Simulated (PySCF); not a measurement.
Input file:

```
{"job": {"kind": "nmr", "xc": "PBE0", "basis": "pcSseg-1", "pop": false}, "charge": 0, "multiplicity": 1}
C      2.559500     0.002500    -0.309300
C      1.395000    -0.254200    -0.126800
C     -0.004200    -0.299600    -0.369800
C     -0.868000     0.093800     0.557100
C     -2.272800     0.195900     0.230500
S     -3.333000     1.130100     1.059200
H      3.603900     0.107300    -0.341800
H     -0.281900    -0.853600    -1.256800
H     -0.472800     0.687900     1.341200
H     -2.562000    -0.544000    -0.532500
```

Launched as:

```sh
OMP_NUM_THREADS=1 python probes_run.py task.json out
```

Geometry: GFN2-xTB, MD frame at 250 fs, 400 K.

All numbers below come from PBE0/pcSseg-1, SCF density, gas phase, non-relativistic in PySCF 2.14.0.

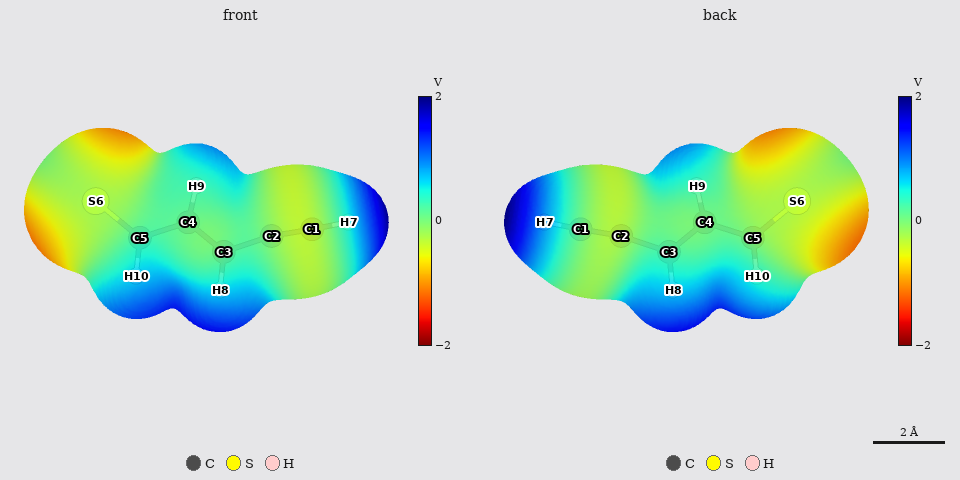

C5H4S (SMILES C#C/C=C/C=S). The electrostatic potential painted on the density surface at 0.002 e/bohr³, seen from the front and from behind; red is negative and blue positive.

Where is the surface potential most negative and most positive?

Answer. The most negative region (about −1.1 V) lies over S6, the most positive (about +1.9 V) over H7.

Timing: the PBE0/pcSseg-1 NMR shielding run behind this (10 atoms in its input) took 6.7 s on one thread of AMD EPYC 9B45, with a peak memory of 0.59 GiB. The host was shared, so the time is rough.
